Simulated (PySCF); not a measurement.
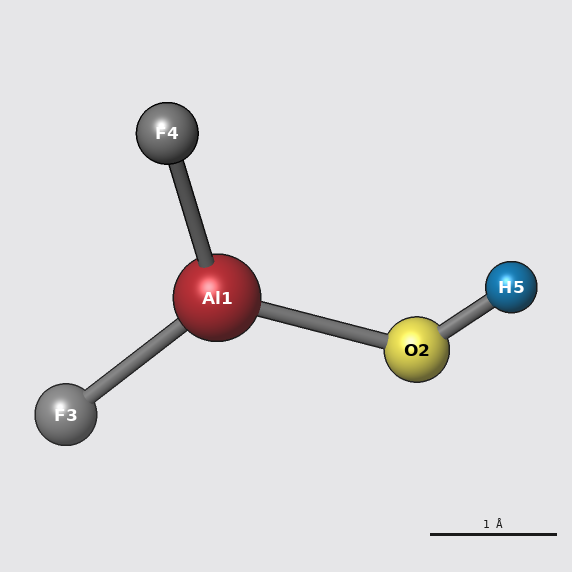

The view is orthographic, and the bar gives the scale. The computed structure is the end point of a PBE0-D4/def2-TZVP optimisation. No frequency run is at hand to confirm it as a minimum.

Give an XYZ file in the frame of the picture: x to the right, y up, z towards the viewer, origin at the mean of the atomic positions.

```xyz
5
AlF2HO
Al  -0.47  -0.01   0.01
O    1.12  -0.42  -0.32
F   -1.67  -0.94  -0.59
F   -0.86   1.30   0.91
H    1.87   0.07  -0.01
```

Timing: the PBE0-D4/def2-TZVP relaxation behind this (5 atoms in its input) took 53 s (wall time) on 4 threads of Arm Neoverse V1. The host was shared with other jobs, which can slow a run.
